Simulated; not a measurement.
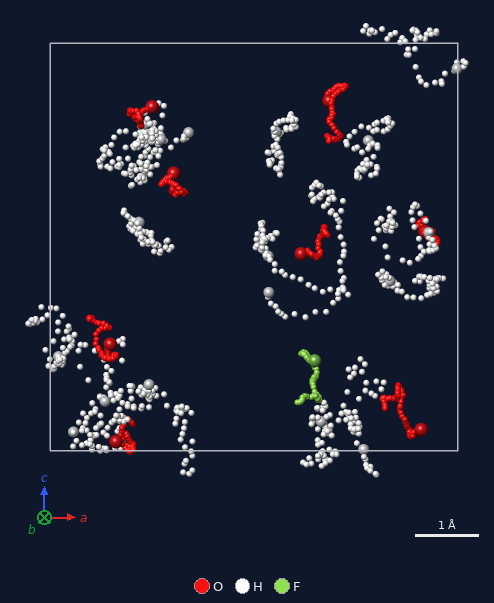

First-principles dynamics of a periodic cell with 8 H2O + 1 HF at 0.995 g/cm³, 225 fs long. Dots mark each atom's position at evenly spaced times, in the colour of its element; spheres stand at the starting positions. Seen along the b axis in the simulation cell.

All numbers below come from DFT PBE, scalar-relativistic, plane waves, PAW. Set-up: plane-wave cutoff 420 eV; k-point mesh 1 × 1 × 1; Fermi-Dirac smearing 0.05 eV; low-accuracy preset; Langevin thermostat (NVT); set temperature 500 K; time step 0.75 fs; friction 0.02 per fs.

Q: Describe the motion.

A: In the second half of the run the atoms are, in the root-mean-square, this far from where they began (common drift taken out): H 1.07 Å, F 0.76 Å, O 0.49 Å. The heavy atoms stay within a fraction of a molecule's size of their starting places; so short a run doesn't tell a liquid from a solid. Over the second half the temperature averages 515 K (spread ±89 K). The potential energy is still drifting at the end, so the run hasn't reached equilibrium. The potential energy in the second half lies on average 48.0 meV per atom above the first frame.

Limits of the set-up: the program's low-accuracy preset was used; the periodic images lie only 6.5 Å apart, so the values are limited by the cell's size.

Cost: the PBE dynamics run behind this (26 atoms in its input) took 7.5 min of wall time on one thread of Arm Neoverse V1, with a peak memory of 0.37 GiB. The command was `dft run input.yaml --threads 1 --pin off --max-ram 3072MiB --backend cpu --events-out ev --progress --plain --runs-dir out`. The host was shared, so the time is rough. The program was a development build.
